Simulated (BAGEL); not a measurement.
# CHClGaNO (SMILES O=C=[N][GaH][Cl]) at HF/6-31G(d) (density fitting with cc-pvqz-jkfit, spherical functions)

Aim: the vertical ionisation energy of CHClGaNO at HF/6-31G* (density fitting with cc-pvqz-jkfit, spherical functions), from 2 runs. 

Program for the calculation: BAGEL 1.2.2.

4 further runs of the same task are left out: 4 that didn't finish.

## (1) The system as given

CHClGaNO: 6 atoms, total charge 0, spin state singlet. SMILES: `O=C=[N][GaH][Cl]`. The coordinates come from a PBE0-D4/def2-TZVP relaxation. This is one conformer, not always the lowest.

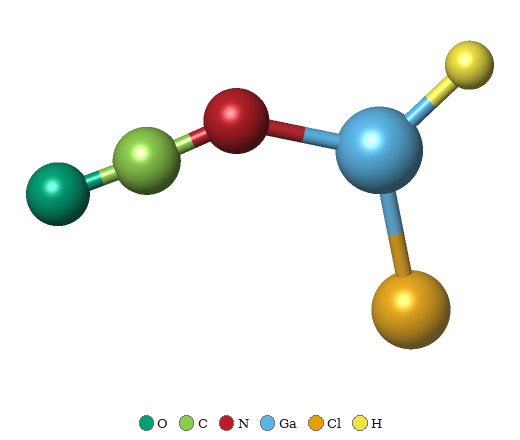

Viewed from a chosen angle; oxygen teal, carbon green, nitrogen red, gallium blue, chlorine amber, hydrogen yellow.

## (2) The energy at HF/6-31G(d) (density fitting with cc-pvqz-jkfit, spherical functions)

calc.json reads:

```json
{ "bagel" : [

{
  "title" : "molecule",
  "basis" : "6-31gs.json",
  "df_basis" : "cc-pvqz-jkfit",
  "angstrom" : "true",
  "geometry" : [
    { "atom" : "O", "xyz" : [      -0.700200,      -2.626600,      -0.696700 ] },
    { "atom" : "C", "xyz" : [      -0.691800,      -1.486000,      -0.467600 ] },
    { "atom" : "N", "xyz" : [      -0.756800,      -0.304700,      -0.247900 ] },
    { "atom" : "Ga", "xyz" : [       0.248500,       1.124400,       0.275700 ] },
    { "atom" : "Cl", "xyz" : [       2.297400,       0.694600,       0.677800 ] },
    { "atom" : "H", "xyz" : [      -0.354900,       2.534400,       0.412700 ] }
  ]
},

{
  "title" : "hf"
},

{
  "title" : "print",
  "file" : "orbitals.molden",
  "orbitals" : "true"
}

]}
```

The basis set 6-31G* is read from a file made from the Basis Set Exchange's data (not shown).

The run is started by

```console
BAGEL_NUM_THREADS=1 BAGEL calc.json > calc.out
```

What it wrote:

```text
* using 1 threads per process

  ===============================================================
  ===============================================================

  *** Geometry ***

  { "atom" : "O", "xyz" : [     -1.323186,     -4.963555,     -1.316572 ] },
  { "atom" : "C", "xyz" : [     -1.307313,     -2.808133,     -0.883636 ] },
  { "atom" : "N", "xyz" : [     -1.430145,     -0.575800,     -0.468463 ] },
  { "atom" : "Ga", "xyz" : [      0.469597,      2.124808,      0.520997 ] },
  { "atom" : "Cl", "xyz" : [      4.341457,      1.312604,      1.280856 ] },
  { "atom" : "H", "xyz" : [     -0.670664,      4.789322,      0.779890 ] },

  Number of auxiliary basis functions:      735

  Since a DF basis is specified, we compute 2- and 3-index integrals:
    o Being stored without compression. Storage requirement is 0.052 GB

  Number of basis functions:       94
  Number of electrons      :       70

    * METHOD: MOLECULE                             0.49

  *** RHF ***

  === Nuclear Repulsion ===
   378.1683828568

      * DIIS with orbital gradients will be used.

  === RHF iteration (6-31gs.json) ===
      0      -2550.08344050          0.01728919           0.16
      1      -2550.23516478          0.01157303           0.14
      2      -2550.30388641          0.00146174           0.15
      3      -2550.30538332          0.00071451           0.14
      4      -2550.30572049          0.00018827           0.14
      5      -2550.30574401          0.00003857           0.14
      6      -2550.30574576          0.00001088           0.15
      7      -2550.30574596          0.00000363           0.15
      8      -2550.30574597          0.00000176           0.15
      9      -2550.30574597          0.00000056           0.14
     10      -2550.30574598          0.00000029           0.15
     11      -2550.30574598          0.00000012           0.15
     12      -2550.30574598          0.00000005           0.15
     13      -2550.30574598          0.00000002           0.14
     14      -2550.30574598          0.00000001           0.14
     15      -2550.30574598          0.00000001           0.15
    * SCF iteration converged.

    * Permanent dipole moment:
           (    0.325670,    -1.053145,    -0.132068) a.u.

    * METHOD: HF                                   2.62

    * METHOD: PRINT                                0.01

  ===============================================================
```

It took 3.3 s on 1 thread of Intel Xeon 6975P-C (Granite Rapids), shared host; peak memory 0.22 GiB.

## (3) The doublet cation, same level

hf.json reads:

```json
{ "bagel": [

{
  "title": "molecule",
  "basis": "6-31gs.json",
  "df_basis": "cc-pvqz-jkfit",
  "angstrom": true,
  "geometry": [
    { "atom": "O", "xyz": [   -0.700200,   -2.626600,   -0.696700 ] },
    { "atom": "C", "xyz": [   -0.691800,   -1.486000,   -0.467600 ] },
    { "atom": "N", "xyz": [   -0.756800,   -0.304700,   -0.247900 ] },
    { "atom": "Ga", "xyz": [    0.248500,    1.124400,    0.275700 ] },
    { "atom": "Cl", "xyz": [    2.297400,    0.694600,    0.677800 ] },
    { "atom": "H", "xyz": [   -0.354900,    2.534400,    0.412700 ] }
  ]
},
{ "title": "uhf", "charge": 1, "nopen": 1 },
{ "title": "print", "file": "orbitals.molden", "orbitals": true }

]}
```

The basis set 6-31G* is read from a file made from the Basis Set Exchange's data (not shown).

The run is started by

```console
BAGEL_NUM_THREADS=1 BAGEL hf.json > hf.out
```

What it wrote:

```text
* using 1 threads per process

  ===============================================================
  ===============================================================

  *** Geometry ***

  { "atom" : "O", "xyz" : [     -1.323186,     -4.963555,     -1.316572 ] },
  { "atom" : "C", "xyz" : [     -1.307313,     -2.808133,     -0.883636 ] },
  { "atom" : "N", "xyz" : [     -1.430145,     -0.575800,     -0.468463 ] },
  { "atom" : "Ga", "xyz" : [      0.469597,      2.124808,      0.520997 ] },
  { "atom" : "Cl", "xyz" : [      4.341457,      1.312604,      1.280856 ] },
  { "atom" : "H", "xyz" : [     -0.670664,      4.789322,      0.779890 ] },

  Number of auxiliary basis functions:      735

  Since a DF basis is specified, we compute 2- and 3-index integrals:
    o Being stored without compression. Storage requirement is 0.052 GB

  Number of basis functions:       94
  Number of electrons      :       70

    * METHOD: MOLECULE                             0.50

  *** Open-shell HF ***

  === Nuclear Repulsion ===
   378.1683828568

      * DIIS with orbital gradients will be used.

  === UHF iteration (6-31gs.json) ===
      0      -2549.56804951          0.03661332           0.30
      1      -2549.71224559          0.03096420           0.29
      2      -2549.77909944          0.02449352           0.30
      3      -2549.86668553          0.00222399           0.30
      4      -2549.87027850          0.00176139           0.30
      5      -2549.87297760          0.00122607           0.29
      6      -2549.87498235          0.00137119           0.29
      7      -2549.87521477          0.00139810           0.29
      8      -2549.87461698          0.00129140           0.29
      9      -2549.87260624          0.00068937           0.29
     10      -2549.87312632          0.00048436           0.29
     11      -2549.87360001          0.00044079           0.29
     12      -2549.87427494          0.00040303           0.29
     13      -2549.87478190          0.00026895           0.29
     14      -2549.87540853          0.00015271           0.29
     15      -2549.87547439          0.00012815           0.29
     16      -2549.87556067          0.00012337           0.30
     17      -2549.87560160          0.00011488           0.30
     18      -2549.87562175          0.00012043           0.29
     19      -2549.87561242          0.00009820           0.30
     20      -2549.87567512          0.00007451           0.30
     21      -2549.87570339          0.00003580           0.29
     22      -2549.87570722          0.00002981           0.29
     23      -2549.87570970          0.00003023           0.29
     24      -2549.87571104          0.00003101           0.30
     25      -2549.87571106          0.00002935           0.29
     26      -2549.87571369          0.00003779           0.29
     27      -2549.87571024          0.00002548           0.30
     28      -2549.87571054          0.00002958           0.30
     29      -2549.87571074          0.00002872           0.30
     30      -2549.87571003          0.00002551           0.29
     31      -2549.87570991          0.00002400           0.29
     32      -2549.87571048          0.00001662           0.30
     33      -2549.87571206          0.00001211           0.30
     34      -2549.87571199          0.00000583           0.30
     35      -2549.87571217          0.00000337           0.29
     36      -2549.87571224          0.00000232           0.30
     37      -2549.87571232          0.00000136           0.30
     38      -2549.87571233          0.00000048           0.30
     39      -2549.87571233          0.00000038           0.30
     40      -2549.87571233          0.00000034           0.30
     41      -2549.87571233          0.00000035           0.30
     42      -2549.87571233          0.00000035           0.30
     43      -2549.87571233          0.00000034           0.30
     44      -2549.87571233          0.00000034           0.30
     45      -2549.87571233          0.00000034           0.31
     46      -2549.87571233          0.00000033           0.32
     47      -2549.87571233          0.00000029           0.30
     48      -2549.87571233          0.00000026           0.30
     49      -2549.87571233          0.00000024           0.30
     50      -2549.87571233          0.00000020           0.29
     51      -2549.87571233          0.00000018           0.29
     52      -2549.87571233          0.00000016           0.29
     53      -2549.87571233          0.00000013           0.29
     54      -2549.87571233          0.00000013           0.29
     55      -2549.87571233          0.00000013           0.30
     56      -2549.87571233          0.00000013           0.29
     57      -2549.87571233          0.00000013           0.29
     58      -2549.87571233          0.00000013           0.29
     59      -2549.87571233          0.00000013           0.30
     60      -2549.87571233          0.00000013           0.30
     61      -2549.87571233          0.00000013           0.29
     62      -2549.87571233          0.00000012           0.30
     63      -2549.87571233          0.00000011           0.29
     64      -2549.87571233          0.00000010           0.29
     65      -2549.87571233          0.00000009           0.29
     66      -2549.87571233          0.00000009           0.29
     67      -2549.87571233          0.00000008           0.30
     68      -2549.87571233          0.00000009           0.29
     69      -2549.87571233          0.00000009           0.29
     70      -2549.87571233          0.00000008           0.29
     71      -2549.87571233          0.00000009           0.29
     72      -2549.87571233          0.00000008           0.29
     73      -2549.87571233          0.00000005           0.30
     74      -2549.87571233          0.00000004           0.29
     75      -2549.87571233          0.00000004           0.29
     76      -2549.87571233          0.00000004           0.29
     77      -2549.87571233          0.00000004           0.30
     78      -2549.87571233          0.00000004           0.30
     79      -2549.87571233          0.00000003           0.30
     80      -2549.87571233          0.00000003           0.30
     81      -2549.87571233          0.00000003           0.29
     82      -2549.87571233          0.00000002           0.30
     83      -2549.87571233          0.00000002           0.29
     84      -2549.87571233          0.00000001           0.29
     85      -2549.87571233          0.00000001           0.29
    * SCF iteration converged.

    * S^2 (UHF) is 0.8048

    * Permanent dipole moment:
           (   -0.453831,    -1.037206,    -0.314434) a.u.

    * METHOD: UHF                                 25.71

    * METHOD: PRINT                                0.01

  ===============================================================
```

It took 26 s on 1 thread of Intel Xeon 6975P-C (Granite Rapids), shared host; peak memory 0.22 GiB.

## (4) Summary of results

Level: HF/6-31G* (density fitting with cc-pvqz-jkfit, spherical functions).

```
                                          quantity           value
                    singlet CHClGaNO: total energy  -2550.30575 Eh
                   singlet CHClGaNO: dipole moment          2.82 D
                     singlet CHClGaNO: HOMO energy       -12.10 eV
                     singlet CHClGaNO: LUMO energy         0.97 eV
                   singlet CHClGaNO: HOMO–LUMO gap        13.08 eV
                      doublet cation: total energy  -2549.87571 Eh
                              doublet cation: ⟨S²⟩           0.805
vertical ionisation energy (to the doublet cation)       11.702 eV
```

What this shows: The vertical ionisation energy comes to 11.70 eV (1129 kJ/mol). The negative HOMO energy of the first species, 12.10 eV, lies 0.40 eV above that difference.
